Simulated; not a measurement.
CmPd3

Input file:

```
crystal:
  lattice:
    - [4.2212091177, 0.0, 0.0]
    - [0.0, 4.2212091178, 4.2212091177]
    - [0.0, 1.0e-10, 8.4424182355]
  atoms:
    - { symbol: Cm, position: [0.0, 0.0, 0.0], spin: 7.34 }
    - { symbol: Pd, position: [0.0, 0.5, 0.0] }
    - { symbol: Pd, position: [0.5, 0.5, 0.75] }
    - { symbol: Pd, position: [0.5, 0.0, 0.25] }
    - { symbol: Cm, position: [0.0, 0.0, 0.5], spin: -7.34 }
    - { symbol: Pd, position: [0.0, 0.5, 0.5] }
    - { symbol: Pd, position: [0.5, 0.5, 0.25] }
    - { symbol: Pd, position: [0.5, 0.0, 0.75] }
basis:
  ecutwfc: 420
  ecutrho_ratio: 4
kpoints:
  mp_grid: { grid: [8, 8, 4] }
hamiltonian:
  xc: pbe
scf:
  occupations: { method: gaussian, width: 0.05 }
output:
  forces: true
  stress: true
  eigenvalues: true
  populations: true
  write_density: true
  write_potential: true
  elf: true
  volumetric_format: npy
magnetization:
  spin_polarized: true
relax:
  f_tol: 0.01
  max_steps: 40
  cell: { stress_tol: 0.1, fix: [volume] }
```

Run with:

```sh
dft run input.yaml --threads 2 --pin off --max-ram 2662MiB --backend cpu --events-out ev --progress --plain --runs-dir out
```

Below, planes, directions and counts refer to the cell of the magnetic structure (a = 5.97 Å, b = 5.97 Å, c = 4.22 Å, α = 90.00°, β = 90.00°, γ = 90.00°).

The fields are those of the relaxed geometry.

Space group Pm-3m; started from the AuCu3 prototype; changed on purpose from its base cell (volume × 1.040); computed pressure about −4 GPa in this cell; the SCF solution may not be the lowest one; no Hubbard U on the f states and no spin–orbit coupling; spin-polarised.

All numbers below come from DFT PBE, scalar-relativistic, plane waves, PAW.

Core electrons are frozen (PAW), and the valence fields are smoothed inside the atomic spheres.

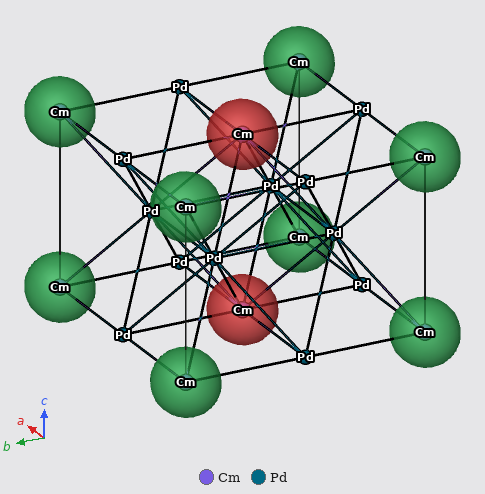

Figure 1. Isosurfaces of the spin density (up minus down) at +0.8 (green) and −0.8 e/Å³ (red), seen at an oblique angle. Sticks mark near contacts.

**Where is the spin, and how is it ordered?**

The largest spin moments sit on Cm: +6.7 μB and −6.7 μB in one cell of 8 atoms: antiferromagnetic in this solution, which needn't be the ground state, with some nearest magnetic neighbours parallel and some opposed. The cell of the calculation (8 atoms) carries 0.0 μB of net spin moment.

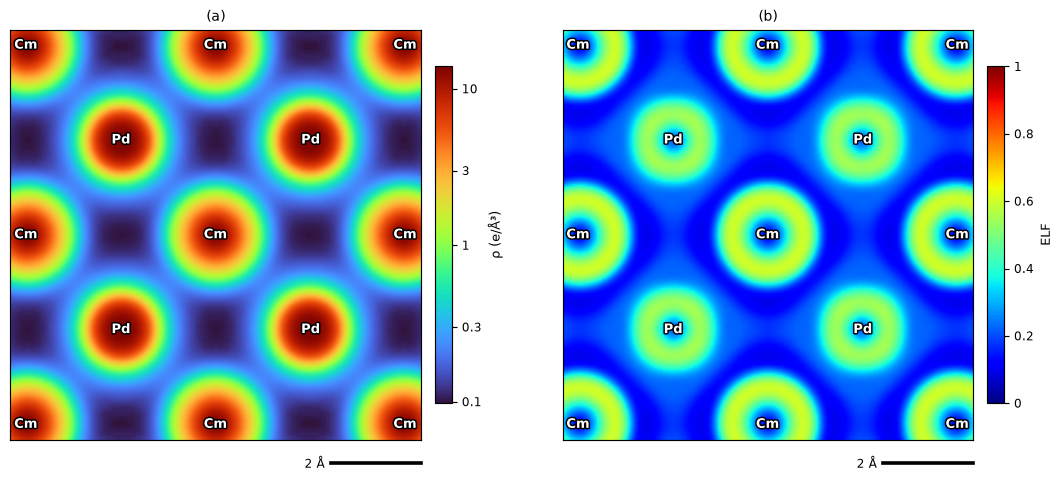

Figure 2. (a) valence electron density; (b) electron localisation function on the (11̄0) plane of the cell of the magnetic structure.

**Interpret the plot.**

- The section cuts through Cm and Pd sites.
- Cm–Pd (2.98 Å): ρ at the midpoint is about 0.23 e/Å³; the ELF is about 0.15 at the midpoint; no localised pair shows between them.
- Between the atoms the lowest density in this plane is 0.1 e/Å³.
- The features right at Cm and Pd lie inside the PAW spheres, where the map follows smoothed inner orbitals and isn't to be read closely.

Time and hardware: a run of the PBE fixed-volume relaxation behind this (8 atoms in its input) took 69 s on 2 threads (processor not recorded). The program was a development build.
